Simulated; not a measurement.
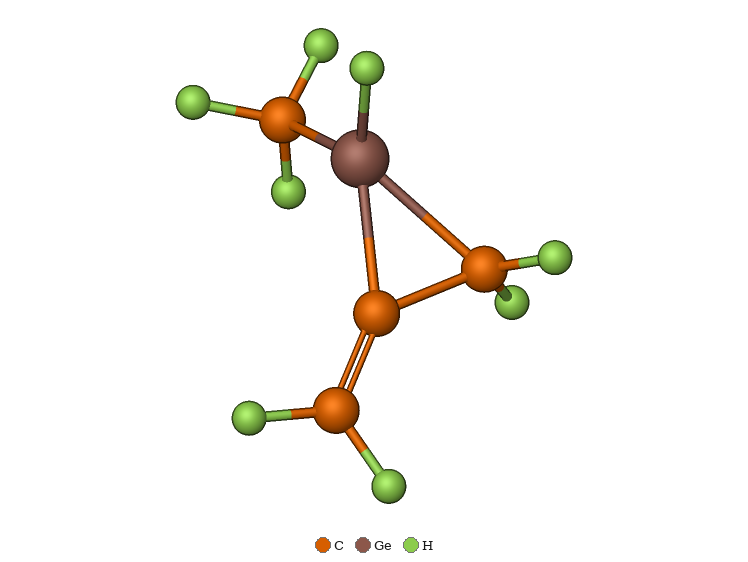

Source: calculation with the program.

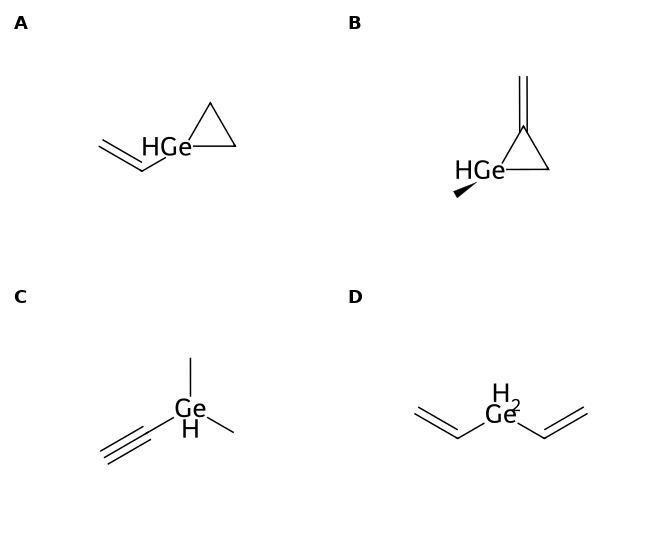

Which structural formula matches the 3D model?

Answer. B, `C=[C]1[CH2][Ge@H]1[CH3]`.

Time and hardware: 4 timed runs behind this took 14 to 47 s of wall time each, on 2 to 4 threads of AMD EPYC 7R13 or Intel Xeon Platinum 8375C. Shared hosts; development build.
